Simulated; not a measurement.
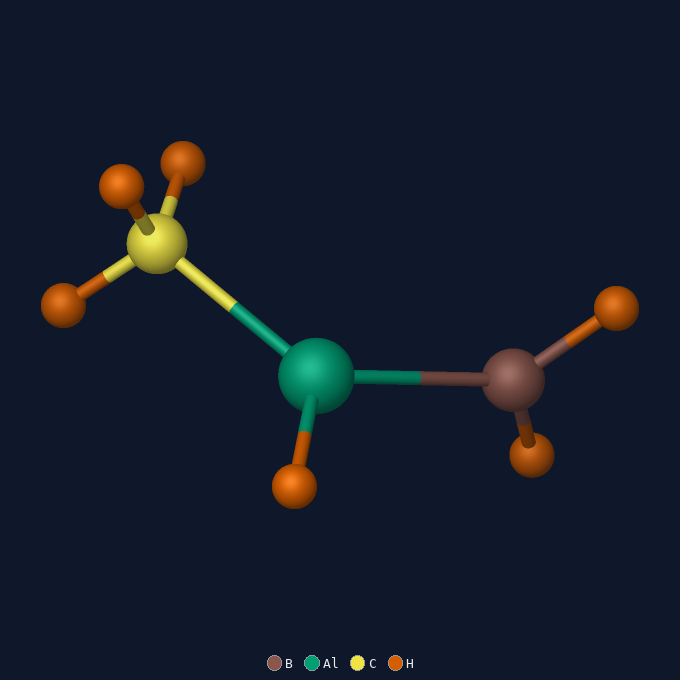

The structure as it stands in the input.

Input:

```yaml
crystal:
  periodic: [false, false, false]
  atoms:
    - {symbol: B, position_ang: [-1.018265, 0.948464, -1.467905]}
    - {symbol: Al, position_ang: [0.409747, 0.578717, 0.053711]}
    - {symbol: C, position_ang: [0.499923, -1.100868, 1.059714]}
    - {symbol: H, position_ang: [-0.826947, 0.683392, -2.624015]}
    - {symbol: H, position_ang: [-2.090519, 1.447237, -1.256135]}
    - {symbol: H, position_ang: [1.482963, 1.712110, 0.400573]}
    - {symbol: H, position_ang: [-0.322875, -1.788466, 0.853700]}
    - {symbol: H, position_ang: [1.435582, -1.622189, 0.826597]}
    - {symbol: H, position_ang: [0.518890, -0.904498, 2.136761]}
basis:
  gaussian: {orbitals: "6-31G*"}
hamiltonian: {xc: {name: PBE}}
md: {timestep: 2 fs, n_steps: 30, ensemble: nvt_nose_hoover, temperature: 300, initial_velocities: maxwell_boltzmann, seed: 168}
```

Command:

```sh
dft run in.yaml --threads 2 --pin off --events-out ev --progress --plain --max-ram 4352MiB
```

What the program printed (its end):

```
mean field -8398.96889862 eV, -308.6564139988 hartree, gradient 1.8e-5 eV, S^2 0.000000; 1 other end points of the search recorded, 0 dependent functions left out
the calculation of the forces begins
reference -8398.96893932 eV, -308.6564154945 hartree; 15, 15 occupied and 46, 46 virtual orbitals, 784 factors
md step    30: t =    60.00 fs  T =   190.2 K  F+E_penalty+E_count = -8398.96889862 eV  E_kin = 0.172098 eV  conserved = -8398.82417252 eV  (26 SCF iters)
Total energy: -8398.96893932 eV, -308.6564154945 hartree
Atom 0 at    -1.022700     0.952308    -1.498259 Å, force    -1.010632     0.334027     0.272608 eV/Å
Atom 1 at     0.401684     0.561429     0.065888 Å, force    -0.125787     0.897923    -0.283552 eV/Å
Atom 2 at     0.515555    -1.067075     1.071110 Å, force    -0.785735    -0.288209    -0.004368 eV/Å
Atom 3 at    -0.642973     0.903466    -2.648557 Å, force    -0.162966    -0.023561    -0.053523 eV/Å
Atom 4 at    -2.263203     1.258879    -1.351363 Å, force     1.394217    -0.319083    -0.166126 eV/Å
Atom 5 at     1.555231     1.633840     0.457069 Å, force    -0.081854     0.113114    -0.128729 eV/Å
Atom 6 at    -0.414285    -1.641249     1.041418 Å, force    -0.293701    -0.247481    -0.021578 eV/Å
Atom 7 at     1.265921    -1.677648     0.587827 Å, force     0.710486    -0.582647    -0.168931 eV/Å
Atom 8 at     0.773535    -0.930823     2.114864 Å, force     0.355971     0.115917     0.554199 eV/Å
Dipole moment:    -0.051418    -0.170331     0.012042 e Å
```

Self-consistency was reached.

Time and hardware: the run behind this (9 atoms in its input) took 27 s of wall time on 2 threads of Arm Neoverse V1. The host was shared, so the time is rough. The program was a development build.
